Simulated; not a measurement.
Run report: SnTe, single-point calculation

- system: SnTe (2 atoms in the cell)
- method: DFT PBE, scalar-relativistic, plane waves, PAW, no spin polarisation

Figures and captions count atoms from 1; the log counts them from 0 in places.

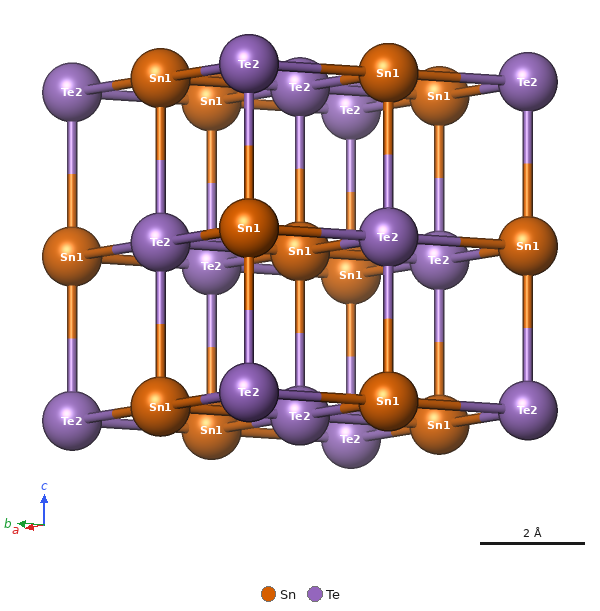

**Figure 1.** The structure (ball-and-stick view of the cell 4 times as large as that of the calculation, set on its symmetry axes, seen at an oblique angle; atoms are numbered from 1 in the order of the input).

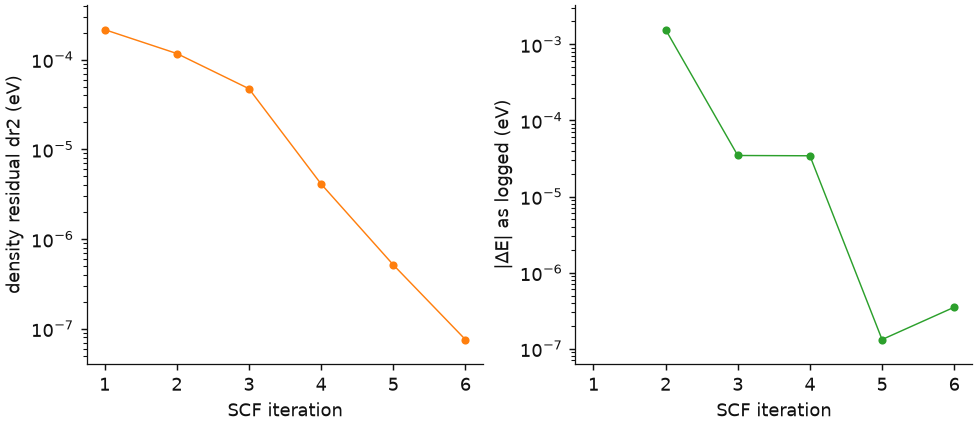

**Figure 2.** Convergence of the self-consistent field: density residual dr2 and size of the energy change against the SCF iteration. The residual falls at every step.

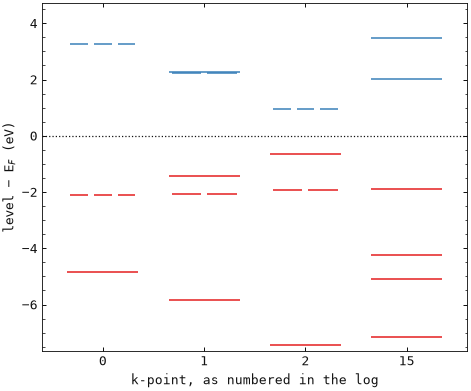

**Figure 3.** Kohn–Sham levels near the Fermi level (dotted) at the few k-points that the log prints; levels within 0.02 eV of each other stand side by side. Among these points the highest filled and lowest empty levels are 1.61 eV apart; the gap on the full mesh, 0.01 eV, has an edge at a point that isn't printed.

The input that produced these results follows, with the program's output.

**Input file**
```yaml
crystal:
  lattice:
    - [0.0, 3.1804200574, 3.1804200574]
    - [3.1804200574, 0.0, 3.1804200574]
    - [3.1804200574, 3.1804200574, 0.0]
  atoms:
    - { symbol: Sn, position: [0.5, 0.5, 0.5] }
    - { symbol: Te, position: [0.0, 0.0, 0.0] }
basis:
  ecutwfc: 420
  ecutrho_ratio: 4
kpoints:
  mp_grid: { grid: [6, 6, 6] }
hamiltonian:
  xc: pbe
scf:
  occupations: { method: gaussian, width: 0.05 }
output:
  forces: true
  stress: true
  eigenvalues: true
```

Run as:
```bash
dft run input.yaml --threads 4 --pin off --max-ram 7168MiB --backend cpu --events-out ev --progress --plain --runs-dir out
```

**Log**
```
Engine: dft, x86_64-unknown-linux-gnu
Pseudopotentials: kind: paw
Pseudopotential: Sn, paw, valence charge 14, recommended cutoff 420 eV (normal), Sn.paw
Pseudopotential: Te, paw, valence charge 16, recommended cutoff 420 eV (normal), Te.paw
Functional definition: PBE
  parameter kappa = 0.804
  parameter beta = 0.06672455060314922
  exchange = pbe_x(kappa = kappa, mu = beta*pi^2/3)
  correlation = pbe_c(beta = beta)
Crystal: 2 atoms, lattice volume = 64.340 Å³
Basis set: ecut = 420 eV, 1243 PW (Γ), exchange–correlation on 64×64×64 points (8 copies of the dense FFT grid, shifted against one another)
Bands: 19, of which v1, the nominal top of the filled ones, is band 15 counted from 1 (14 counted from 0)
Symmetry: 48 space group operations
Space group: Fm-3m (ITA 225), of the structure as read, at distance tolerance 4.0e-5 Å
k-points: 16 of 216
Non-local potential: Sn, projectors of the file, l = 0: 2, l = 1: 2, l = 2: 2, l = 3: 2
Non-local potential: Te, projectors of the file, l = 0: 2, l = 1: 2, l = 2: 2, l = 3: 2
PAW form: soft (Blöchl's): semilocal exchange-correlation on the pseudo side does not see the compensation charge
PAW one-centre angular grid: Sn, 590 points (default); XC on 64 Gauss nodes
PAW one-centre angular grid: Te, 590 points (default); XC on 64 Gauss nodes
Initial density: superposition of atomic densities (neutral atoms: chi_scale 0, normalization atom), corrected by the library's trained network
Initial wavefunctions: pseudopotential atomic-orbital guess
Functional: x = pbe(κ = 0.804, μ = 0.2195149727645171), c = pbe(β = 0.06672455060314922)
SCF iter   1: F=—  HF=-13004.743067 eV  |F-HF|=—  |Δ(HF+E_count)|=         —  Δρ=5.80e-4  dr2=2.16e-4  ethr=1.77e-3  ⟨swp⟩=6.6  Hψ=1601  notcnv=0
preconditioner: auto → Kerker (q_TF=auto, 2.403 Å⁻¹)  [metal: Δε(μ)=0.012 eV  Ē_g=8.543 eV  σ=0.050 eV  W_gap=0.13  n_scr=14 (ndim 8)  ℏωp=14.6 eV  f_vac=0.012  D(μ)=0.82/eV (n_scr^D=0)]
SCF iter   2: F=—  HF=-13004.741509 eV  |F-HF|=—  |Δ(HF+E_count)|=   1.56e-3  Δρ=4.04e-4  dr2=1.17e-4  ethr=7.20e-7  ⟨swp⟩=3.2  Hψ=762  notcnv=0
SCF iter   3: F=—  HF=-13004.741543 eV  |F-HF|=—  |Δ(HF+E_count)|=   3.46e-5  Δρ=2.34e-4  dr2=4.74e-5  ethr=3.90e-7  ⟨swp⟩=2.4  Hψ=472  notcnv=0
SCF iter   4: F=—  HF=-13004.741578 eV  |F-HF|=—  |Δ(HF+E_count)|=   3.43e-5  Δρ=7.61e-5  dr2=4.11e-6  ethr=1.58e-7  ⟨swp⟩=2.8  Hψ=522  notcnv=0
SCF iter   5: F=—  HF=-13004.741578 eV  |F-HF|=—  |Δ(HF+E_count)|=   1.32e-7  Δρ=2.78e-5  dr2=5.16e-7  ethr=1.37e-8  ⟨swp⟩=2.0  Hψ=540  notcnv=0
SCF iter   6: F=-13004.741578 eV  HF=-13004.741578 eV  |F-HF|=8.24e-9  |Δ(HF+E_count)|=   3.51e-7  Δρ=1.11e-5  dr2=7.57e-8  ethr=3.33e-10  ⟨swp⟩=3.6  Hψ=1373  notcnv=0
SCF 1 converged in 6 iterations: F = -13004.741578 eV  dr2 = 7.57e-8
  greatest PAW one-centre occupation: 0.998 electrons in one spin orbital (limit 2), on the Te atom at site 1 (counted from 0), in its partial waves of l = 2
SCF converged after 6 iterations
Free energy (F): -13004.741578 eV
Harris-Foulkes:  -13004.741578 eV  (|F-HF|=8.24e-9)
Internal energy: -13004.740553 eV  (E = F + TS)
E sigma→0 (E₀):  -13004.741065 eV
Entropy (-TS):   -0.001025 eV (-0.513 meV/atom)
Fermi energy:    9.301645 eV
--- Per-component energies (eV) ---
  E_band       = -364.321182
  E_kinetic    = 365.448469
  E_local      = -2195.711327  (includes V_loc(G=0)·N_el)
  E_nonlocal   = -343.088473
  E_hartree    = 1369.858595
  E_xc         = -507.444171
  E_vxc        = -200.559454  (∫ρ·V_xc dr)
  E_paw        = -8795.512744  (= ΣΔE_a)
  E_vpaw       = -730.143064  (= ΣTr[D̂ρ^β])
  E_aug_tail   = -0.000220  (compensation charges beyond the density's cutoff)
  E_ewald      = -2898.290683
  E_smearing   = -0.001025  (= −TS)
  E_closure    = -0.000000  (closes the sum)
  Σ components = -13004.741578   (vs F -13004.741578, Δ=0.00e0)
--- Forces (eV/Å), atoms counted from 1 ---
  atom   1  Sn     0.00000000    -0.00000000    -0.00000000
  atom   2  Te    -0.00000000     0.00000000    -0.00000000
  max |Σ_I F_I| component: 3.73e-29 eV/Å
--- Stress (GPa, compression-positive) ---
        0.963328      -0.000000       0.000000
       -0.000000       0.963328       0.000000
        0.000000      -0.000000       0.963328
  P = ⅓ Tr σ = 0.9633 GPa (9.633 kbar)
--- Band table (eV; the first three rows and the last of 16) ---
  k-point 0: bands = ["-27.7236", "-27.7236", "-27.7201", "-27.7201", "-27.7201", "-12.6397", "-12.6397", "-12.6362", "-12.6362", "-12.6362", "-3.3365", "4.4745", "7.1964", "7.1964", "7.1964", "12.5553", "12.5553", "12.5553", "14.0886"]
  k-point 1: bands = ["-27.7236", "-27.7236", "-27.7200", "-27.7200", "-27.7200", "-12.6409", "-12.6409", "-12.6359", "-12.6348", "-12.6348", "-3.1154", "3.4557", "7.2392", "7.2392", "7.8677", "11.5520", "11.5520", "11.5790", "14.0756"]
  k-point 2: bands = ["-27.7235", "-27.7235", "-27.7199", "-27.7197", "-27.7197", "-12.6437", "-12.6437", "-12.6352", "-12.6317", "-12.6317", "-2.5441", "1.8787", "7.3910", "7.3910", "8.6373", "10.2441", "10.2441", "10.2520", "15.1423"]
  k-point 15: bands = ["-27.7238", "-27.7232", "-27.7200", "-27.7194", "-27.7190", "-12.6520", "-12.6388", "-12.6365", "-12.6301", "-12.6268", "-1.7900", "2.1510", "4.2235", "5.0718", "7.4208", "11.3332", "12.7820", "14.5204", "14.7339"]
```

**Summary**

```json
{"quantity": "outcome", "value": "converged"}
{"quantity": "space group (tolerance 0.01 Å)", "value": "Fm-3m (225)"}
{"quantity": "electrons treated", "value": "30"}
{"quantity": "free energy", "value": "−13004.7416 eV"}
{"quantity": "Fermi energy", "value": "9.302 eV"}
{"quantity": "gap on the k-point mesh", "value": "0.01 eV"}
{"quantity": "pressure", "value": "0.96 GPa"}
{"quantity": "largest force (length of the vector)", "value": "under 0.001 eV/Å"}
{"quantity": "hardware", "value": "4 threads of Intel Xeon (Sapphire Rapids), 32 GiB of memory available, shared host"}
{"quantity": "wall time", "value": "0.54 s (CPU time 1.5 s)"}
{"quantity": "peak memory", "value": "0.41 GiB"}
```
